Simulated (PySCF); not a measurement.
**C$_{3}$H$_{9}$AlO$_{2}$: density, localisation and related maps**

```xyz
15

C    -1.1298   -1.0759   -0.5795
O    -0.4741    0.0551   -0.0377
Al   -0.8004    1.1319    1.4669
C     0.7290    0.4244   -0.6620
C     1.8716   -0.5193   -0.3805
O     1.7796   -1.5530    0.2105
H    -2.0251   -1.2143    0.0245
H    -1.4106   -0.8905   -1.6206
H    -0.5017   -1.9652   -0.5108
H     0.5274    0.8792    2.2767
H    -2.1429    0.4353    1.8875
H    -0.8377    2.5117    0.6832
H     0.9806    1.4083   -0.2430
H     0.5963    0.5354   -1.7475
H     2.8332   -0.1549   -0.7897
```

Geometry: GFN2-xTB.

All numbers below come from PBE0/def2-SVPD, SCF density, gas phase in PySCF.

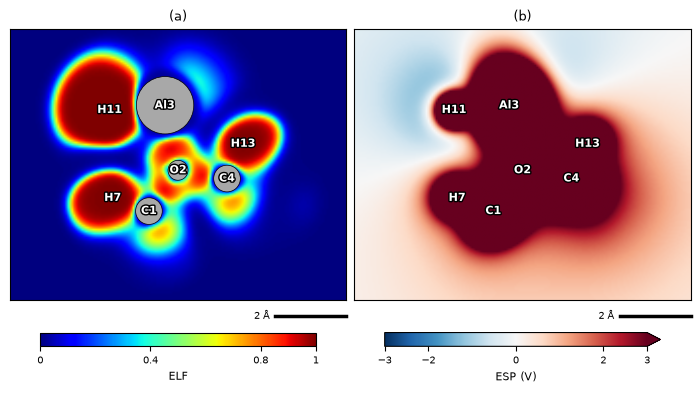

Figure 1. (a) electron localisation function; (b) molecular electrostatic potential on the plane of atoms C1, O2 and C4. Grey discs cover the atomic cores in the ELF map.

Question: Describe what can be read from this map.

Answer:
- Atoms in the plane: C, O, Al and H.
- Al–O (1.88 Å): the ELF peaks at about 0.90 in the valence shell of O, 0.6 Å from its nucleus, and is about 0.40 at the midpoint.
- C–H (1.09 Å): the ELF climbs to about 1 towards the hydrogen, as it does in any bond to H; an ordinary covalent bond to hydrogen.
- Al–H (1.57 Å): the ELF climbs to about 1 towards the hydrogen.
- In this plane, outside the dense part of the molecule, the potential is most negative (−1.1 V) near H11.

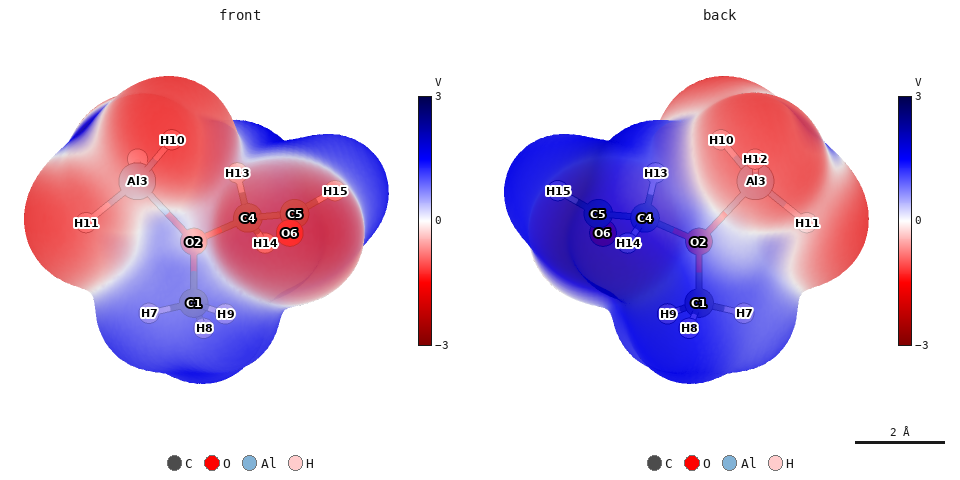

Figure 2. The molecular electrostatic potential painted on the density surface at 0.002 e/bohr³, seen from the front and from behind; red is negative and blue positive.

Question: Describe the electrostatic potential map.

Answer: The most negative region (about −1.2 V) lies over O6 and H10, the most positive (about +2.0 V) over C4, C5 and H14.

Question: What dipole moment does the calculation give?

Answer: Its dipole moment is 5.12 D.

Time and hardware: a run of the TDDFT PBE0/def2-SVPD calculation behind this (15 atoms in its input) took 29 s of wall time on one thread of Arm Neoverse V1, with a peak memory of 0.83 GiB. The host was shared with other jobs, which can slow a run.
